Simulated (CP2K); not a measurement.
# C 1s spectrum of borane carbonyl

The C K edge of one free molecule of borane carbonyl (CH₃BO), computed by linear-response time-dependent DFT in CP2K (PBE with 45 % exact exchange, aug-cc-pVTZ basis) at a relaxed geometry; the core level is corrected by the GW2X method. Each line is drawn as a Gaussian of 0.4 eV full width. The dashed line marks the ionisation threshold.

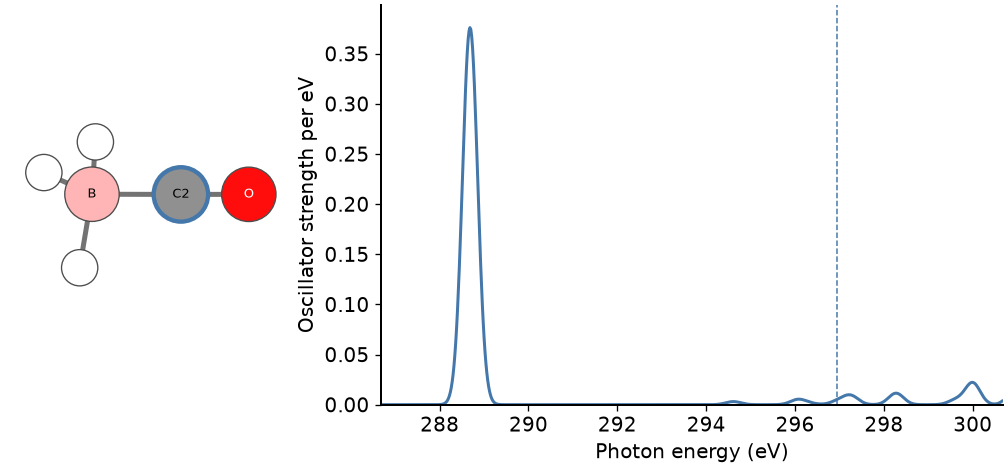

The first maximum lies at 288.7 eV, 8.3 eV below the threshold at 296.9 eV. C 1s lines computed in this way lie anywhere from about right to 2.5 eV too high, depending on the molecule; vibrations are left out. Above the threshold the continuum is cut into single lines by the finite basis, so their positions mean little.

Cost of the run (CP2K, core-level spectrum, PBEh(45%), all-electron, CH3BO, 6 atoms, basis aug-cc-pVTZ): 25 s of wall time on 2 threads of Arm Neoverse V2, shared host.
